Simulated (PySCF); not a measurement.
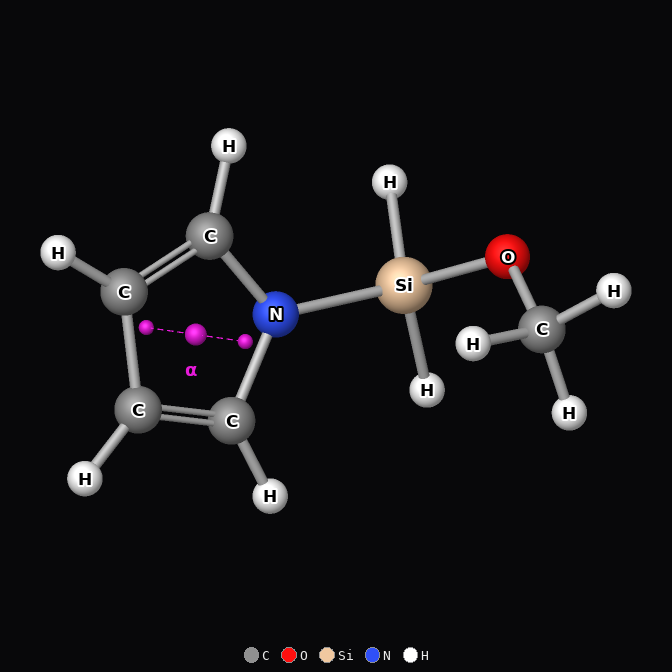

The small points mark where nucleus-independent chemical shifts (NICS) were computed: at the centre of each lettered ring and 1 Å above and below it. The geometry was computed by an optimisation with PBE0-D3(BJ)/def2-SVP. No frequency run is at hand to confirm it as a minimum. Level of theory: GIAO PBE0/pcSseg-1 NMR shielding, non-relativistic, IEF-PCM water (PySCF 2.14.0).

Give NICS(0), NICS(1) and the out-of-plane component NICS(1)zz for each ring (means of the two sides).

```tsv
ring	members	NICS(0)	NICS(1)	NICS(1)zz
α	C4N	−12.7	−11.1	−30.1
```

Values in ppm.

> What do the values say about the ring currents?

Ring α: diatropic, as in an aromatic ring. NICS is one index among several.

Timing: the PBE0/pcSseg-1 NMR shielding run behind this (17 atoms in its input) took 67 s (wall time) on one thread (processor not recorded).
